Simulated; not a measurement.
# Band gap of CdF2 (fluorite (111) film, 3 layers) from density functionals to GW

Aim: the gap of CdF2 (fluorite (111) film, 3 layers) at several levels of theory on one structure, with the time that each takes.

Program: an electronic-structure code. Level of theory: density functionals, hybrids and G0W0, plane waves, PAW. Results are calculated unless marked as measured.

## Step 1: Set-up

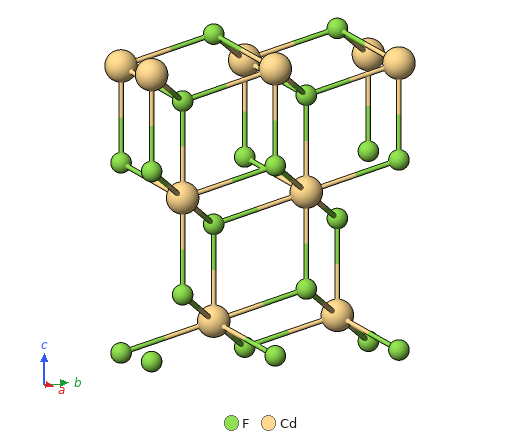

Start, viewed from the side, with the c axis up; fluorine green, cadmium orange. 1×2×1 cells are drawn. Bonds to atoms that aren't drawn are left out. Some periodic images of atoms are drawn too.

The cell holds 9 atoms: 6 F and 3 Cd. Cell: a = 3.810 Å, b = 3.810 Å, c = 38.000 Å, α = 90.0°, β = 90.0°, γ = 120.0°. It derives from CdF2. Vacuum lies along c.

The structure was relaxed with LDA (ions only). The runs that relaxed it are not among those shown. The default PAW set here is soft_2. Its files were made with PBE. The Coulomb interaction is cut off across the vacuum.

## Step 2: LDA on the 6×6×1 mesh

Levels along a band path and on the mesh show where this functional puts the band edges.

This step: DFT, LDA, plane waves, PAW.

Contents of input.yaml:

```yaml
crystal:
  lattice:
    - [3.809891337, 0.0, 0.0]
    - [-1.9049456685, 3.2994626835, 0.0]
    - [0.0, 0.0, 38.0]
  atoms:
    - { symbol: F, position: [0.6666666667, 0.3333333333, 0.5595581677] }
    - { symbol: Cd, position: [0.0, 0.0, 0.5787404475] }
    - { symbol: F, position: [0.3333333333, 0.6666666667, 0.5976911257] }
    - { symbol: F, position: [0.3333333333, 0.6666666667, 0.4807942624] }
    - { symbol: Cd, position: [0.6666666667, 0.3333333333, 0.5] }
    - { symbol: F, position: [0.0, 0.0, 0.5192057376] }
    - { symbol: F, position: [0.0, 0.0, 0.4023088743] }
    - { symbol: Cd, position: [0.3333333333, 0.6666666667, 0.4212595525] }
    - { symbol: F, position: [0.6666666667, 0.3333333333, 0.4404418323] }
  periodic: [true, true, false]
kpoints:
  mp_grid: { grid: [6, 6, 1] }
  band_path:
    path:
      - [0, 0, 0]
      - [0.5, 0, 0]
      - [0.3333333333333, 0.3333333333333, 0]
      - [0, 0, 0]
    npoints: 10
hamiltonian:
  xc: lda
scf:
  occupations: { method: fermi_dirac, width: 0.02 }
  n_extra_bands: 7
output:
  eigenvalues: true
  forces: true
  stress: true
  write_density: true
  write_potential: true
  elf: true
  volumetric_format: npy
```

Command:

```
dft run input.yaml --threads 8 --pin off --max-ram 17510MiB --backend cpu --events-out ev --progress --plain --runs-dir out
```

Numbers of over 12 decimals in the logs are rounded to 6 here.

The program printed:

```text
scf.n_extra_bands = 7 over 51 filled bands (N_el = 102.0): the run solves 58 bands
Engine: dft, aarch64-unknown-linux-gnu
Pseudopotentials: kind: paw
Pseudopotential: F, paw, valence charge 7, recommended cutoff 420 eV (normal), F.paw
Pseudopotential: Cd, paw, valence charge 20, recommended cutoff 420 eV (normal), Cd.paw
Functional definition: SPW92
  exchange = slater_x
  correlation = pw_c
Crystal: 9 atoms, lattice volume = 477.683 Å³
Basis set: ecut = 420 eV, 9343 PW (Γ)
Bands: 58, of which v1, the nominal top of the filled ones, is band 51 counted from 1 (50 counted from 0)
Symmetry: 12 space group operations
Space group: P-3m1 (ITA 164), of the structure as read, at distance tolerance 7.8e-5 Å
k-points: 7 of 36
Non-local potential: F, projectors of the file, l = 0: 2, l = 1: 2, l = 2: 1
Non-local potential: Cd, projectors of the file, l = 0: 3, l = 1: 2, l = 2: 2, l = 3: 1
PAW form: soft (Blöchl's): semilocal exchange-correlation on the pseudo side does not see the compensation charge
PAW frozen core: F, regenerated for the run's functional, and the local potential with it (the file was generated under x = pbe(κ = 0.804, μ = 0.219515), c = pbe(β = 0.066725))
PAW frozen core: Cd, regenerated for the run's functional, and the local potential with it (the file was generated under x = pbe(κ = 0.804, μ = 0.219515), c = pbe(β = 0.066725))
PAW one-centre angular grid: F, 110 points (default); XC on 64 Gauss nodes
PAW one-centre angular grid: Cd, 590 points (default); XC on 64 Gauss nodes
Initial density: superposition of atomic densities (neutral atoms: chi_scale 0, normalization atom), corrected by the library's trained network
Initial wavefunctions: pseudopotential atomic-orbital guess
Functional: x = slater, c = lda
SCF iter   1: F=—  HF=-29118.216558 eV  |F-HF|=—  |Δ(HF+E_count)|=         —  Δρ=1.10e-2  dr2=4.16e-1  ethr=1.77e-3  ⟨swp⟩=12.9  Hψ=2355  notcnv=0  defer=1
preconditioner: auto → Resta (q_TF=auto, 2.109 Å⁻¹)  ε∞=2.2  [insulator: Δε(μ)=2.866 eV  Ē_g=13.425 eV  σ=0.020 eV  W_gap=1.00  n_scr=90 (ndim 8)  ℏωp=15.0 eV  f_vac=0.747  D(μ)=0.00/eV (n_scr^D=0)  ε∞_Penn≈2.2  vacuum switching on, ρ_ref=1.3e-2 e/Å³]
SCF iter   2: F=—  HF=-29118.102230 eV  |F-HF|=—  |Δ(HF+E_count)|=   1.14e-1  Δρ=4.20e-3  dr2=3.43e-2  ethr=4.08e-4  ⟨swp⟩=3.4  Hψ=869  notcnv=0  defer=15
SCF iter   3: F=—  HF=-29118.090653 eV  |F-HF|=—  |Δ(HF+E_count)|=   1.16e-2  Δρ=1.13e-3  dr2=4.46e-3  ethr=3.37e-5  ⟨swp⟩=3.0  Hψ=933  notcnv=0  defer=15
SCF iter   4: F=—  HF=-29118.089607 eV  |F-HF|=—  |Δ(HF+E_count)|=   1.05e-3  Δρ=4.55e-4  dr2=5.12e-4  ethr=4.38e-6  ⟨swp⟩=3.6  Hψ=892  notcnv=0  defer=15
SCF iter   5: F=—  HF=-29118.089543 eV  |F-HF|=—  |Δ(HF+E_count)|=   6.36e-5  Δρ=2.05e-4  dr2=1.11e-4  ethr=5.02e-7  ⟨swp⟩=3.0  Hψ=805  notcnv=0  defer=15
SCF iter   6: F=—  HF=-29118.089532 eV  |F-HF|=—  |Δ(HF+E_count)|=   1.09e-5  Δρ=2.55e-5  dr2=2.40e-6  ethr=1.09e-7  ⟨swp⟩=3.1  Hψ=760  notcnv=0  defer=15
SCF iter   7: F=—  HF=-29118.089818 eV  |F-HF|=—  |Δ(HF+E_count)|=   2.86e-4  Δρ=1.93e-5  dr2=1.23e-6  ethr=2.35e-9  ⟨swp⟩=3.0  Hψ=859  notcnv=0  defer=15
SCF iter   8: F=-29118.089818 eV  HF=-29118.089818 eV  |F-HF|=8.84e-9  |Δ(HF+E_count)|=   5.36e-8  Δρ=3.45e-6  dr2=4.66e-8  ethr=9.80e-11  ⟨swp⟩=22.9  Hψ=4366  notcnv=0
SCF 1 converged in 8 iterations: F = -29118.089818 eV  dr2 = 4.66e-8
[...]
NSCF: frozen V_eff on 31 k-points
WARN: The output density's exchange-correlation potential varies sharply where the density is thin. Do not read a vacuum level from v_tot or v_xc, or from such a field of the output density. On a cell that repeats whose density bears no net charge and no dipole along the vacuum's axis use v_es (v_loc + v_h of the components); under efield.dipole_correction with no amplitude use v_es + v_field, which holds any externa [...]
SCF converged after 8 iterations
Free energy (F): -29118.089818 eV
Harris-Foulkes:  -29118.089818 eV  (|F-HF|=8.84e-9)
Internal energy: -29118.089818 eV  (E = F + TS)
E sigma→0 (E₀):  -29118.089818 eV
Fermi energy:    -6.764098 eV
--- Per-component energies (eV) ---
  E_band       = -2940.520048
  E_kinetic    = 2743.032085
  E_local      = -507131.562017  (includes V_loc(G=0)·N_el)
  E_nonlocal   = 587.626516
  E_hartree    = 252081.722690
  E_xc         = -988.541367
  E_vxc        = -1262.182628  (∫ρ·V_xc dr)
  E_paw        = -12976.098252  (= ΣΔE_a)
  E_vpaw       = -2040.853962  (= ΣTr[D̂ρ^β])
  E_aug_tail   = 0.012181  (compensation charges beyond the density's cutoff)
  E_ewald      = 236562.739130
  E_core_change = 2.979217  (= ΣΔE_core)
  E_smearing   = -0.000000  (= −TS)
  E_closure    = 0.000000  (closes the sum)
  Σ components = -29118.089818   (vs F -29118.089818, Δ=0.00e0)
--- Forces (eV/Å), atoms counted from 1 ---
  atom   1  F      0.00000000     0.00000000     0.00623363
  atom   2  Cd     0.00000000    -0.00000000    -0.01747687
  atom   3  F      0.00000000    -0.00000000     0.01006634
  atom   4  F      0.00000000     0.00000000    -0.00268679
  atom   5  Cd     0.00000000    -0.00000000     0.00000000
  atom   6  F     -0.00000000    -0.00000000     0.00268679
  atom   7  F     -0.00000000     0.00000000    -0.01006634
  atom   8  Cd     0.00000000     0.00000000     0.01747687
  atom   9  F      0.00000000    -0.00000000    -0.00623363
  max |Σ_I F_I| component: 3.47e-18 eV/Å
--- 2D stress c σ (N/m, compression-positive) ---
       -6.873420      -0.000000       0.000000
        0.000000      -6.873420       0.000000
        0.000000       0.000000       0.000000
  P = ½ c Tr σ = -6.8734 N/m
--- Band table (eV; the first three rows and the last of 7) ---
  k-point 0: bands = [... 47 lower, -8.6597, -8.6597, -8.6419, -8.6419, -5.2258, -4.4143, -2.7075, -0.4624 (-0.4637°), ... 3 higher]
  k-point 1: bands = [... 47 lower, -8.7307, -8.6694, -8.5930, -8.5758, -4.4120, -3.8168, -2.3334, -0.1171 (-0.1181°), ... 3 higher]
  k-point 2: bands = [... 47 lower, -8.6297, -8.6132, -8.4711, -8.4413, -2.7764, -2.4885, -1.4059, 0.7769 (0.7767°), ... 3 higher]
  k-point 6: bands = [... 47 lower, -8.7468, -8.5786, -8.5786, -8.3985, -1.3163, -1.3163, -0.5326, 1.7067, ... 3 higher]
  ° read free of the cell's end (the report's vacuum.weakly_bound_levels)
```

Elapsed: 6 s, on 8 threads of Arm Neoverse V1, shared host; peak memory 1.4 GiB; 45 s of CPU time.

This step gave:

```yaml
filled_bands: 51
gap: 3.123 eV
valence_top_at: k = (0.233, 0.233, 0.000)
conduction_bottom_at: Γ
least_direct_gap: 3.416 eV
cell_height: 38 Å
thickness_between_outer_atoms: 7.425 Å
ionisation_potential_top_face: 8.348 eV
electron_affinity_top_face: 5.225 eV
```

Over mesh and path the gap is 3.123 eV, from k = (0.233, 0.233, 0.000) to k = Γ. The least direct gap found is 3.416 eV, at k = Γ. On the 6×6×1 mesh alone the same run gives 3.129 eV, so that mesh misses an edge of LDA: 3.129 − 3.123 = +0.006 eV. The program's warnings for this run: xc potential rough in thin density.

## Step 3: LDA+SOC on the 6×6×1 mesh

This run has two-component orbitals with spin-orbit coupling.

This step: DFT, LDA with spin-orbit coupling, plane waves, PAW.

input.yaml, the sections that differ from step 2:

```yaml
kpoints:
  mp_grid: { grid: [6, 6, 1] }
  band_path:
    path:
      - [0.0, 0.0, 0.0]
      - [0.5, 0.0, 0.0]
      - [0.3333333333, 0.3333333333, 0.0]
      - [0.2333333333, 0.2333333333, 0.0]
    npoints: 1
scf:
  occupations: { method: fixed }
  n_extra_bands: 14
magnetization:
  noncollinear: true
  spin_orbit: true
output:
  eigenvalues: true
  forces: true
  stress: true
# crystal, hamiltonian: as in step 2
```

The program printed:

```text
[...]
non-collinear run that drives no moment, with spin-orbit: no starting moment large enough to seed its density (crystal.atoms[].spin), no starting occupations that ask for one, no magnetisation constraint and no magnetic field, so the semilocal B_xc is pinned to zero
Crystal: 9 atoms, lattice volume = 477.683 Å³
Basis set: ecut = 420 eV, 9343 PW (Γ)
Bands: 116, of which v1, the nominal top of the filled ones, is band 102 counted from 1 (101 counted from 0)
Symmetry: 12 space group operations + 12 with time reversal
[...]
k-points: 7 of 36
Projection manifold: j_resolved (fully-relativistic pseudo-atomic orbitals)
[...]
atom   9  F      0.00000000    -0.00000000    -0.00604644
  max |Σ_I F_I| component: 4.05e-18 eV/Å
--- 2D stress c σ (N/m, compression-positive) ---
       -6.894109      -0.000000       0.000000
        0.000000      -6.894109       0.000000
        0.000000       0.000000       0.000000
  P = ½ c Tr σ = -6.8941 N/m
--- Band table (eV; the first three rows and the last of 7) ---
  k-point 0: bands = [... 98 lower, -8.5973, -8.5973, -8.5806, -8.5806, -5.2266, -5.2266, -4.4159, -4.4159, ... 10 higher]
  k-point 1: bands = [... 98 lower, -8.5730, -8.5730, -8.5595, -8.5595, -4.4134, -4.4134, -3.8185, -3.8185, ... 10 higher]
  k-point 2: bands = [... 98 lower, -8.4644, -8.4644, -8.4332, -8.4332, -2.7786, -2.7786, -2.4902, -2.4902, ... 10 higher]
  k-point 6: bands = [... 98 lower, -8.5653, -8.5653, -8.3929, -8.3929, -1.3206, -1.3206, -1.3147, -1.3147, ... 10 higher]
  ° read free of the cell's end (the report's vacuum.weakly_bound_levels)
  °? not known for the slab's own: over its row's bound_up_to_ev there, or no deeper under its free states than its continued_xc_part_ev in size
[key lines of the parts left out:]
SCF converged after 10 iterations
Magnetization: |M| = 0.0000 μB,  M = (+0.0000, +0.0000, +0.0000) μB
Free energy (F): -29125.888103 eV
Fermi energy:    -8.350005 eV
```

It took 30 s on 8 threads; peak memory 3.8 GiB.

This step gave:

```
gap                             : 3.118 eV
valence top at                  : k = (0.233, 0.233, 0.000)
conduction bottom at            : Γ
least direct gap                : 3.354 eV
cell height                     : 38 Å
thickness between outer atoms   : 7.425 Å
ionisation potential (top face) : 8.344 eV
electron affinity (top face)    : 5.226 eV
```

Over mesh and listed points the gap is 3.118 eV, from k = (0.233, 0.233, 0.000) to k = Γ. The least direct gap found is 3.354 eV, at k = Γ. On the 6×6×1 mesh alone the same run gives 3.123 eV, so that mesh misses an edge of LDA+SOC: 3.123 − 3.118 = +0.005 eV. LDA+SOC against LDA: 3.118 − 3.123 = −0.005 eV, with the same mesh, set of files (read in its fully relativistic form for the spin-orbit run) and cutoff, and both edges at the same k points. The spin-orbit run sees mesh and listed points alone, so its gap is an upper bound: the coupling can move an edge off these points, and the change over the zone, its sign included where it is small, is not known.

## Step 4: HSE06 on the 6×6×1 mesh

HSE06 mixes in a quarter of exact exchange at short range.

This step: DFT, HSE06, plane waves, PAW.

input.yaml, as its differences from that of step 3:

```diff
@@ -26,12 +26,7 @@
 hamiltonian:
-  xc: lda
+  xc: hse06
 scf:
   occupations: { method: fixed }
-  n_extra_bands: 14
-magnetization:
-  noncollinear: true
-  spin_orbit: true
+  n_extra_bands: 7
 output:
   eigenvalues: true
-  forces: true
-  stress: true
```

The program printed:

```text
[...]
davidson cushion auto → on  (no smearing: the cushion is to keep the highest requested band from converging to the state above it; pin scf.eigensolver.cushion to override)
Crystal: 9 atoms, lattice volume = 477.683 Å³
Basis set: ecut = 420 eV, 9343 PW (Γ)
Bands: 58, of which v1, the nominal top of the filled ones, is band 51 counted from 1 (50 counted from 0)
Symmetry: 12 space group operations
[...]
k-points: 7 of 36
[...]
k-point 0: bands = [... 47 lower, -9.6542, -9.6542, -9.6402, -9.6402, -3.8780, -3.1626, -1.4648, -0.0611, ... 3 higher]
  k-point 1: bands = [... 47 lower, -9.7293, -9.6537, -9.5633, -9.5501, -3.0983, -2.5559, -1.0500, 0.3139, ... 3 higher]
  k-point 2: bands = [... 47 lower, -9.6556, -9.5884, -9.4220, -9.3927, -1.4075, -1.1481, 0.0297, 1.3923, ... 3 higher]
  k-point 6: bands = [... 47 lower, -9.6978, -9.5968, -9.5968, -9.3588, 0.2190, 0.2190, 1.1864, 3.1145, ... 3 higher]
  the weakly bound empty levels are not read free of the cell's end (exact_exchange)
[key lines of the parts left out:]
Free energy (F): -29626.125447 eV
Fermi energy:    -9.311278 eV
```

Elapsed: 1.7 min, on 8 threads; peak memory 8.1 GiB; 12 min of CPU time.

This step gave:

```
gap                             : 5.431 eV
valence top at                  : k = (0.233, 0.233, 0.000)
conduction bottom at            : Γ
least direct gap                : 5.762 eV
ionisation potential (top face) : 9.308 eV
electron affinity (top face)    : 3.878 eV
exact-exchange fraction         : 0.25
```

Over mesh and listed points the gap is 5.431 eV, from k = (0.233, 0.233, 0.000) to k = Γ. The least direct gap found is 5.762 eV, at k = Γ. On the 6×6×1 mesh alone the same run gives 5.433 eV, so that mesh misses an edge of HSE06: 5.433 − 5.431 = +0.002 eV. HSE06 against LDA: 5.431 − 3.123 = +2.308 eV, with the same mesh, files and cutoff, and both edges at the same k points.

(Continued in part 2 of 2.)

[Paths, hosts, dates, memory and timing lines, banners, echoed tables and standing remarks are left out of the program output.]

[Logs are printed without paths, hosts, clocks, repeated set-up lines and the standing remarks that a program may print on its own settings, such as how far it seeks lower states.]

[Runs of the session that timed out or met a known fault of the program may be left out.]

[Cells called generated may have been cut or substituted from an entry of the Crystallography Open Database or the Materials Project.]

[Hosts, paths, dates, database ids (printed as entryN), source tags and the programs' standing remarks are cut or masked in the printed files.]
